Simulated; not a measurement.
# The band structure of 1T-CdCl₂ 3 layers in an electric field

1T-CdCl₂ 3 layers, a = 3.852 Å in the plane. A PBE calculation by the program (a plane-wave cutoff of 420 eV and 12 × 12 × 1 k-points). The field stands at right angles to the layer. Each panel has its zero at its own valence-band top.

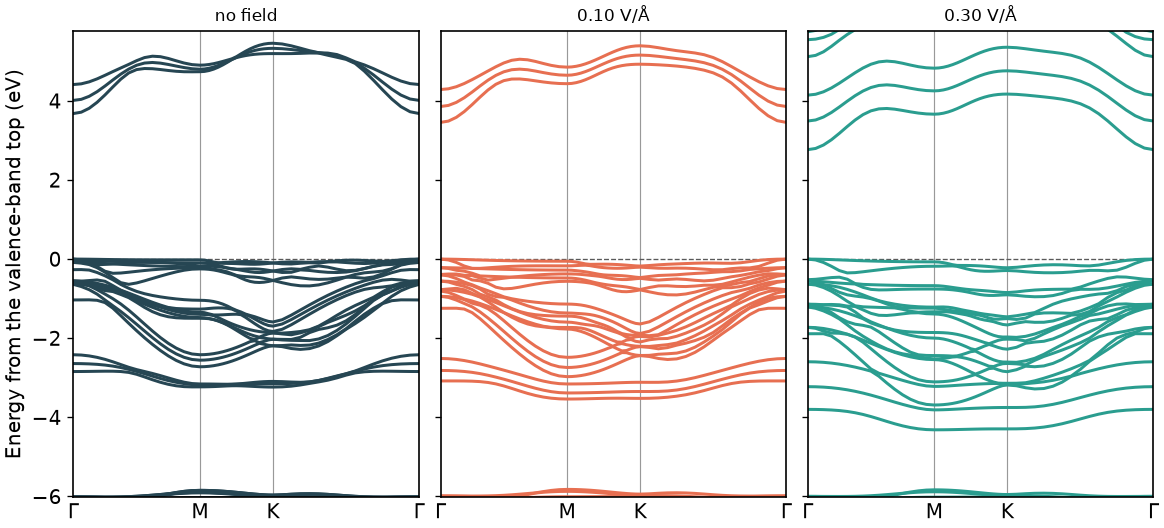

| field | gap on the path (eV) | smallest vertical gap (eV) | valence top | conduction bottom |
| --- | --- | --- | --- | --- |
| no field | 3.68 | 3.68 | Γ | Γ |
| 0.10 V/Å | 3.46 | 3.46 | Γ | Γ |
| 0.30 V/Å | 2.77 | 2.77 | Γ | Γ |

The gap on this path is largest with no field, 3.68 eV, and smallest with 0.30 V/Å, 2.77 eV. Gaps from PBE tend to fall short of measured ones, often by a third or more. The run leaves out spin–orbit coupling, which splits some of these bands by up to a few tenths of an eV.

Run times and hardware (PBE-D3(BJ), CdCl2, 9 atoms, k-mesh 12×12×1, cutoff 420 eV), all on 4 threads of Intel Xeon at 2.50GHz (Skylake/Cascade Lake), shared host:

| run | runs | wall time |
| --- | --- | --- |
| SCF, bands and DOS | 1 | 46 s |
| SCF and bands | 2 | 52 to 56 s each |
